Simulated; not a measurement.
Run report: YbPb, single-point calculation

YbPb (2 atoms in the cell), computed with DFT, PBE, plane waves, PAW, Ueff = 4 eV on Yb f, no spin polarisation.

The structure was built on a prototype by a generator; it need not be a known phase.

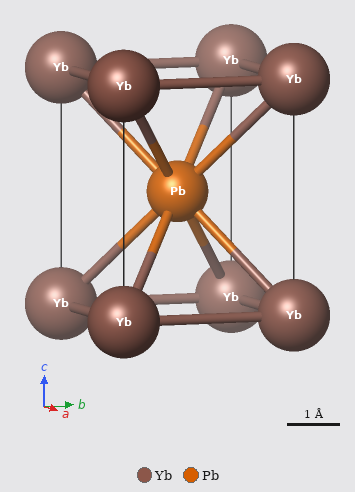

*The structure (ball-and-stick view of the cell of the calculation, seen slightly off an axis). An atom can appear more than once, as a periodic image.*

Near neighbours in the periodic cell (some may lie outside the picture): Yb has 8 Pb at 3.40 Å and 4 Yb at 3.53 Å; Pb has 4 Pb at 3.53 Å and 8 Yb at 3.40 Å.

**Results in brief**

- outcome: converged
- space group (tolerance 0.01 Å): P4/mmm (123)
- electrons treated: 38
- free energy: −25702.3703 eV
- Fermi energy: 12.684 eV
- pressure: 0.88 GPa
- largest force (length of the vector): under 0.001 eV/Å
- hardware: 4 threads of Arm Neoverse V1, 24 GiB of memory available, shared host
- wall time: 4.3 s (CPU time 16 s)
- peak memory: 0.55 GiB

**Remarks**

Settings chosen away from the usual ones: hamiltonian.hubbard = {"sites": [{"species": "Yb", "l": "f", "u_eff": 4.0}], "double_counting": "amf"}. DFT+U on an f shell has many self-consistent states, and spin–orbit coupling is left out here.

**Input file**
```yaml
crystal:
  lattice:
    - [3.5256565426, 0.0, 0.0]
    - [0.0, 3.5256565426, 0.0]
    - [0.0, 0.0, 4.6211283969]
  atoms:
    - { symbol: Yb, position: [0.0, 0.0, 0.0] }
    - { symbol: Pb, position: [0.5, 0.5, 0.5] }
basis:
  ecutwfc: 420
  ecutrho_ratio: 4
kpoints:
  mp_grid: { grid: [10, 10, 8] }
hamiltonian:
  xc: pbe
  hubbard: { sites: [{ species: Yb, l: f, u_eff: 4.0 }], double_counting: amf }
scf:
  occupations: { method: gaussian, width: 0.05 }
output:
  forces: true
  stress: true
  write_density: true
  write_potential: true
  elf: true
  volumetric_format: npy
```

Launched with:
```bash
dft run input.yaml --threads 4 --pin off --max-ram 9216MiB --backend cpu --events-out ev --progress --plain --runs-dir out
```

**Log**
```
Yb: projections on atomic orbitals take those of the free atom [Kr 4d10] 4f14 5s2 5p6 5d0 6s2, of charge +0.00 (hamiltonian.pseudopotentials.projection_atoms); the dataset's partial waves leave at most 1.5e-4 of an orbital's norm unspanned inside its sphere
Pb: projections on atomic orbitals take those of the free atom [Xe 4f14] 5d10 6s2 6p2, of charge +0.00 (hamiltonian.pseudopotentials.projection_atoms); the dataset's partial waves leave at most 2.1e-5 of an orbital's norm unspanned inside its sphere
Engine: dft, aarch64-unknown-linux-gnu
Pseudopotentials: kind: paw
Pseudopotential: Yb, paw, valence charge 24, recommended cutoff 420 eV (normal), Yb.paw
Pseudopotential: Pb, paw, valence charge 14, recommended cutoff 420 eV (normal), Pb.paw
Functional definition: PBE
  parameter kappa = 0.804
  parameter beta = 0.06672455060314922
  exchange = pbe_x(kappa = kappa, mu = beta*pi^2/3)
  correlation = pbe_c(beta = beta)
Crystal: 2 atoms, lattice volume = 57.442 Å³
Basis set: ecut = 420 eV, 1155 PW (Γ), exchange–correlation on 48×48×64 points (8 copies of the dense FFT grid, shifted against one another)
Bands: 23, of which v1, the nominal top of the filled ones, is band 19 counted from 1 (18 counted from 0)
Symmetry: 16 space group operations
Space group: P4/mmm (ITA 123), of the structure as read, at distance tolerance 3.9e-5 Å
k-points: 105 of 800
Non-local potential: Yb, projectors of the file, l = 0: 3, l = 1: 2, l = 2: 2, l = 3: 3
Non-local potential: Pb, projectors of the file, l = 0: 2, l = 1: 2, l = 2: 2, l = 3: 2
PAW form: soft (Blöchl's): semilocal exchange-correlation on the pseudo side does not see the compensation charge
PAW one-centre angular grid: Yb, 590 points (default); XC on 64 Gauss nodes
PAW one-centre angular grid: Pb, 590 points (default); XC on 64 Gauss nodes
Initial density: superposition of atomic densities (chi_scale 0.1, normalization cell)
Initial wavefunctions: pseudopotential atomic-orbital guess
Functional: x = pbe(κ = 0.804, μ = 0.2195149727645171), c = pbe(β = 0.06672455060314922)
iter 1 solved again at ethr=6.71e-4 eV; its pass at ethr=3.10e-3 eV (dr2=2.55e-1 eV) is discarded
SCF iter   1: F=—  HF=-25702.388942 eV  |F-HF|=—  |Δ(HF+E_count)|=         —  Δρ=2.27e-2  dr2=2.53e-1  ethr=6.71e-4  ⟨swp⟩=1.5  Hψ=13870  notcnv=0
preconditioner: auto → Kerker (q_TF=auto, 2.547 Å⁻¹)  [metal: Δε(μ)=0.038 eV  Ē_g=11.910 eV  σ=0.050 eV  W_gap=0.37  n_scr=18 (ndim 8)  ℏωp=29.4 eV  f_vac=0.000  D(μ)=1.07/eV (n_scr^D=6)]
SCF iter   2: F=—  HF=-25702.597445 eV  |F-HF|=—  |Δ(HF+E_count)|=   2.09e-1  Δρ=7.61e-2  dr2=3.11e0  ethr=6.66e-4  ⟨swp⟩=3.4  Hψ=5491  notcnv=0  recentre
SCF iter   3: F=—  HF=-25702.383883 eV  |F-HF|=—  |Δ(HF+E_count)|=   2.14e-1  Δρ=2.13e-2  dr2=2.15e-1  ethr=6.66e-4  ⟨swp⟩=3.0  Hψ=5878  notcnv=0  defer=10
SCF iter   4: F=—  HF=-25702.368312 eV  |F-HF|=—  |Δ(HF+E_count)|=   1.56e-2  Δρ=1.33e-2  dr2=9.04e-2  ethr=5.65e-4  ⟨swp⟩=1.9  Hψ=3439  notcnv=0  defer=10
SCF iter   5: F=—  HF=-25702.369225 eV  |F-HF|=—  |Δ(HF+E_count)|=   9.13e-4  Δρ=6.69e-3  dr2=2.76e-2  ethr=2.38e-4  ⟨swp⟩=2.7  Hψ=3362  notcnv=0  defer=11
SCF iter   6: F=—  HF=-25702.371947 eV  |F-HF|=—  |Δ(HF+E_count)|=   2.72e-3  Δρ=7.88e-3  dr2=3.45e-2  ethr=7.26e-5  ⟨swp⟩=2.1  Hψ=4441  notcnv=0  defer=11
SCF iter   7: F=—  HF=-25702.372682 eV  |F-HF|=—  |Δ(HF+E_count)|=   7.36e-4  Δρ=7.59e-3  dr2=3.20e-2  ethr=7.26e-5  ⟨swp⟩=1.1  Hψ=2411  notcnv=0  defer=11
SCF iter   8: F=—  HF=-25702.371816 eV  |F-HF|=—  |Δ(HF+E_count)|=   8.67e-4  Δρ=5.26e-3  dr2=1.56e-2  ethr=7.26e-5  ⟨swp⟩=1.0  Hψ=2406  notcnv=0  defer=11
SCF iter   9: F=—  HF=-25702.370451 eV  |F-HF|=—  |Δ(HF+E_count)|=   1.36e-3  Δρ=1.37e-3  dr2=1.14e-3  ethr=4.11e-5  ⟨swp⟩=1.2  Hψ=2431  notcnv=0  defer=11
SCF iter  10: F=—  HF=-25702.370348 eV  |F-HF|=—  |Δ(HF+E_count)|=   1.03e-4  Δρ=3.97e-4  dr2=1.05e-4  ethr=2.99e-6  ⟨swp⟩=2.0  Hψ=4166  notcnv=0  defer=11
SCF iter  11: F=—  HF=-25702.370331 eV  |F-HF|=—  |Δ(HF+E_count)|=   1.63e-5  Δρ=8.60e-5  dr2=5.44e-6  ethr=2.76e-7  ⟨swp⟩=2.0  Hψ=3508  notcnv=0  defer=11
SCF iter  12: F=—  HF=-25702.370331 eV  |F-HF|=—  |Δ(HF+E_count)|=   7.21e-7  Δρ=2.53e-5  dr2=8.23e-7  ethr=1.43e-8  ⟨swp⟩=2.0  Hψ=3929  notcnv=0  defer=13
SCF iter  13: F=-25702.370330 eV  HF=-25702.370330 eV  |F-HF|=5.79e-8  |Δ(HF+E_count)|=   1.42e-7  Δρ=7.76e-6  dr2=3.46e-8  ethr=2.63e-10  ⟨swp⟩=9.8  Hψ=21538  notcnv=0
SCF 1 converged in 13 iterations: F = -25702.370330 eV  dr2 = 3.46e-8
  greatest PAW one-centre occupation: 0.996 electrons in one spin orbital (limit 2), on the Yb atom at site 0 (counted from 0), in its partial waves of l = 0
```

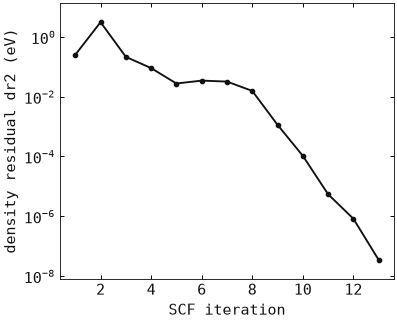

*Convergence of the self-consistent field: density residual dr2 against the SCF iteration.*

The residual comes down, with one marked jump up, by a factor of about 10, at step 2.

```
SCF converged after 13 iterations
Free energy (F): -25702.370330 eV
Harris-Foulkes:  -25702.370330 eV  (|F-HF|=5.79e-8)
Internal energy: -25702.368549 eV  (E = F + TS)
E sigma→0 (E₀):  -25702.369440 eV
Entropy (-TS):   -0.001781 eV (-0.890 meV/atom)
Fermi energy:    12.683779 eV
--- Per-component energies (eV) ---
  E_band       = 38.306101
  E_kinetic    = 647.094321
  E_local      = -7098.025458  (includes V_loc(G=0)·N_el)
  E_nonlocal   = 899.452102
  E_hartree    = 3074.642079
  E_xc         = -384.517252
  E_vxc        = -336.740314  (∫ρ·V_xc dr)
  E_hubbard    = -0.003582  (on-site DFT+U / exact-exchange correction)
  E_vhub       = -0.007164  (the Hubbard potential's part of the band-sum identity)
  E_paw        = -17762.358344  (= ΣΔE_a)
  E_vpaw       = -222.757522  (= ΣTr[D̂ρ^β])
  E_aug_tail   = 0.000051  (compensation charges beyond the density's cutoff)
  E_ewald      = -5078.652467
  E_smearing   = -0.001781  (= −TS)
  E_closure    = -0.000000  (closes the sum)
  Σ components = -25702.370330   (vs F -25702.370330, Δ=0.00e0)
DFT+U double counting: amf (around mean field; hamiltonian.hubbard.double_counting)
--- Forces (eV/Å), atoms counted from 1 ---
  atom   1  Yb    -0.00000000     0.00000000     0.00000000
  atom   2  Pb     0.00000000    -0.00000000     0.00000000
  max |Σ_I F_I| component: 1.26e-29 eV/Å
--- Stress (GPa, compression-positive) ---
        1.491974       0.000000       0.000000
        0.000000       1.491974       0.000000
        0.000000       0.000000      -0.332721
  P = ⅓ Tr σ = 0.8837 GPa (8.837 kbar)
--- Band table (eV; the first three rows and the last of 105) ---
  k-point 0: bands = ["-38.9327", "-11.3143", "-11.2079", "-11.2079", "-4.1101", "-3.9366", "-3.8580", "-3.8580", "-3.8566", "2.3899", "11.7253", "11.9288", "12.2422", "12.2497", "12.2497", "12.2885", "12.2885", "12.4116", "12.6057", "13.5583", "16.2590", "16.2590", "16.4866"]
  k-point 1: bands = ["-38.9326", "-11.3188", "-11.2080", "-11.2080", "-4.1098", "-3.9332", "-3.8571", "-3.8571", "-3.8565", "2.4852", "10.4227", "12.2415", "12.2508", "12.2508", "12.2548", "12.2934", "12.2934", "12.4119", "13.5136", "13.5686", "15.8320", "15.8320", "16.8845"]
  k-point 2: bands = ["-38.9325", "-11.3295", "-11.2084", "-11.2084", "-4.1091", "-3.9251", "-3.8563", "-3.8550", "-3.8550", "2.7399", "9.0981", "12.2397", "12.2532", "12.2532", "12.2688", "12.3068", "12.3068", "12.4126", "13.5939", "14.5954", "15.2668", "15.2668", "18.0482"]
  k-point 104: bands = ["-38.9103", "-11.4723", "-11.4723", "-11.2676", "-4.0210", "-3.9284", "-3.9284", "-3.7699", "-3.7280", "6.2234", "10.2105", "10.2105", "10.5530", "12.2529", "12.2529", "12.2923", "12.2923", "12.3150", "12.3458", "12.4356", "16.2103", "16.5090", "16.5836"]
Occupation matrices written to [file]
```

**File rho_z.tsv**
```
# z_ang	rho[e/angstrom^3]
# format = dft-planar-average/11
# lattice	3.525656543	0.000000000	0.000000000
# lattice	0.000000000	3.525656543	0.000000000
# lattice	0.000000000	0.000000000	4.621128397
# sites	2
# site	70	0.000000000	0.000000000	0.000000000
# site	82	1.762828271	1.762828271	2.310564198
0.000000	2.148413e0
0.144410	1.944089e0
0.288821	1.451687e0
0.433231	9.201968e-1
0.577641	5.276030e-1
0.722051	3.053482e-1
0.866462	2.020198e-1
1.010872	1.633008e-1
1.155282	1.597985e-1
1.299692	1.808402e-1
1.444103	2.269181e-1
1.588513	3.068603e-1
1.732923	4.283714e-1
1.877333	5.855042e-1
2.021744	7.527359e-1
2.166154	8.861742e-1
2.310564	9.379452e-1
2.454974	8.861742e-1
2.599385	7.527359e-1
2.743795	5.855042e-1
2.888205	4.283714e-1
3.032616	3.068603e-1
3.177026	2.269181e-1
3.321436	1.808402e-1
3.465846	1.597985e-1
3.610257	1.633008e-1
3.754667	2.020198e-1
3.899077	3.053482e-1
4.043487	5.276030e-1
4.187898	9.201968e-1
4.332308	1.451687e0
4.476718	1.944089e0
```

**File v_z.tsv**
```
# z_ang	v_es[eV]	v_tot[eV]
# format = dft-planar-average/11
# xc	pbe
# density_cutoff_ev	1680
# datasets	Yb=:simpson_from_first_knot:soft	Pb=:simpson_from_first_knot:soft
# lattice	3.525656543	0.000000000	0.000000000
# lattice	0.000000000	3.525656543	0.000000000
# lattice	0.000000000	0.000000000	4.621128397
# sites	2
# site	70	0.000000000	0.000000000	0.000000000
# site	82	1.762828271	1.762828271	2.310564198
0.000000	7.297471e-1	-1.029572e1
0.144410	1.154653e0	-9.786938e0
0.288821	2.347634e0	-8.346851e0
0.433231	4.077745e0	-6.223897e0
0.577641	6.062324e0	-3.742093e0
0.722051	8.051281e0	-1.233937e0
0.866462	9.821048e0	9.726559e-1
1.010872	1.106784e1	2.489873e0
1.155282	1.158472e1	3.041018e0
1.299692	1.123213e1	2.470033e0
1.444103	9.855229e0	6.445162e-1
1.588513	7.854747e0	-1.951127e0
1.732923	5.959368e0	-4.513325e0
1.877333	4.594902e0	-6.542357e0
2.021744	3.801581e0	-7.874503e0
2.166154	3.434050e0	-8.581192e0
2.310564	3.333714e0	-8.793625e0
2.454974	3.434050e0	-8.581192e0
2.599385	3.801581e0	-7.874503e0
2.743795	4.594902e0	-6.542357e0
2.888205	5.959368e0	-4.513325e0
3.032616	7.854747e0	-1.951127e0
3.177026	9.855229e0	6.445162e-1
3.321436	1.123213e1	2.470033e0
3.465846	1.158472e1	3.041018e0
3.610257	1.106784e1	2.489873e0
3.754667	9.821048e0	9.726559e-1
3.899077	8.051281e0	-1.233937e0
4.043487	6.062324e0	-3.742093e0
4.187898	4.077745e0	-6.223897e0
4.332308	2.347634e0	-8.346851e0
4.476718	1.154653e0	-9.786938e0
```

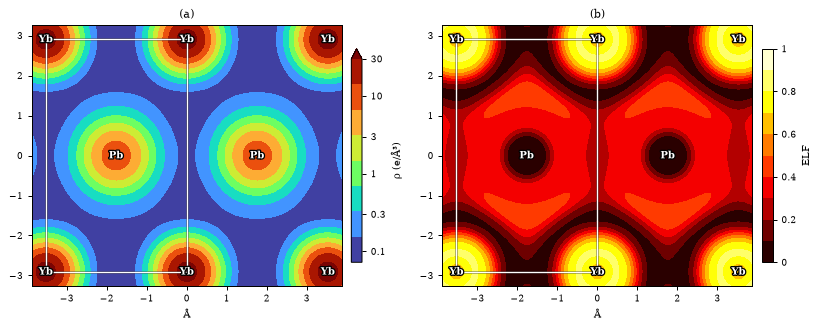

*(a) valence charge density (pseudo); (b) electron localisation function on the (011̄) plane of the conventional cell.*

Yb–Yb (3.53 Å): the density is about 0.07 e/Å³ at the midpoint; the ELF is about 0.10 at the midpoint; no localised pair between them. Pb–Pb (3.53 Å): ρ at the midpoint is about 0.13 e/Å³; the ELF is about 0.25 at the midpoint (no shared electron pair). Away from the nuclei the density in this plane falls to 0.07 e/Å³ at its lowest. The strong features right at Yb lie inside the PAW spheres (semicore, d or f shells) and say nothing about bonding. The fields are those of the smooth PAW valence density.

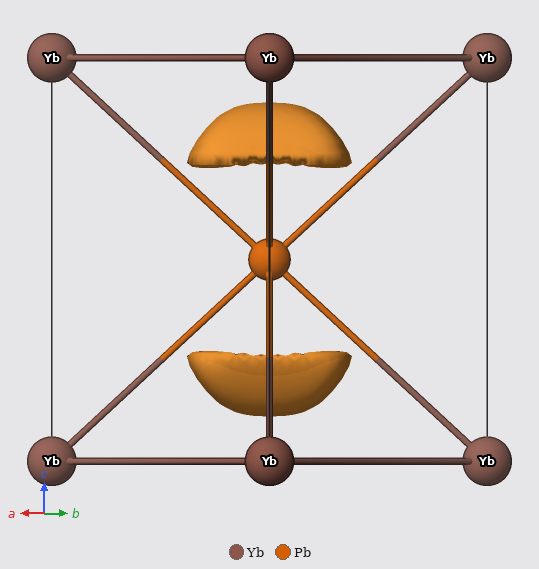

*Isosurface of the ELF at 0.45 (orange), seen along [110]. Core shells and regions of very low density are left out. Sticks mark near contacts. The outline is the cell set on symmetry axes.*

Yb–Yb (3.53 Å): the ELF is about 0.10 at the midpoint; no shared electron pair.
